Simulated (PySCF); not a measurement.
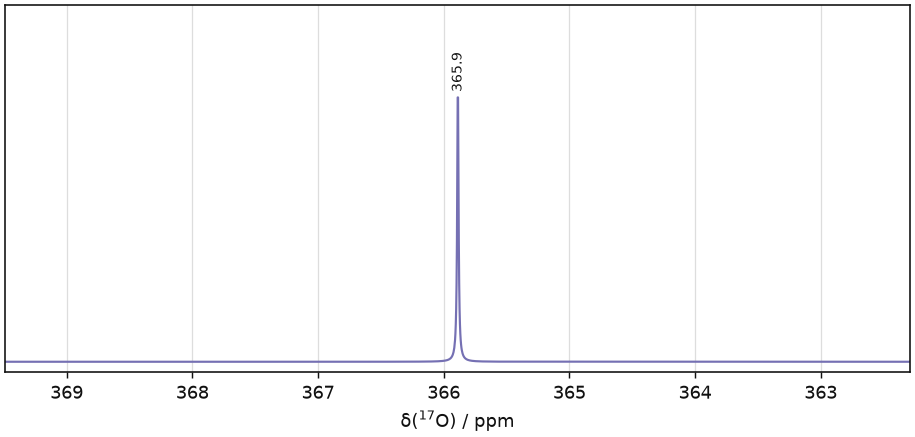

GIAO shifts, WP04/pcSseg-2 (IEF-PCM chloroform) in PySCF 2.14.0, at a PBE0-D3(BJ)/def2-TZVP geometry (no frequency check), against H₂O for ¹⁷O computed at the same level (¹⁷O: a single water molecule, while the usual scale starts at liquid water and gives values some tens of ppm lower). fully decoupled, line heights follow the number of nuclei, widths are arbitrary (no quadrupolar broadening); values of one conformer, averaged over methyl-type rotors and exact or near symmetry.

Which molecule was computed?
A. C₄H₅NO (4-methyloxazole), SMILES Cc1cocn1
B. SO₂Cl₂, SMILES O=S(=O)(Cl)Cl

B. Its ¹⁷O signals: 365.9 (2 O) ppm.

Cost: of two timed runs behind this (WP04/pcSseg-2 NMR shielding), the shorter took 9.3 s of wall time and the longer 27 s, on 1 to 2 threads of Intel Xeon 6975P-C or Intel Xeon Platinum 8488C. Shared hosts.
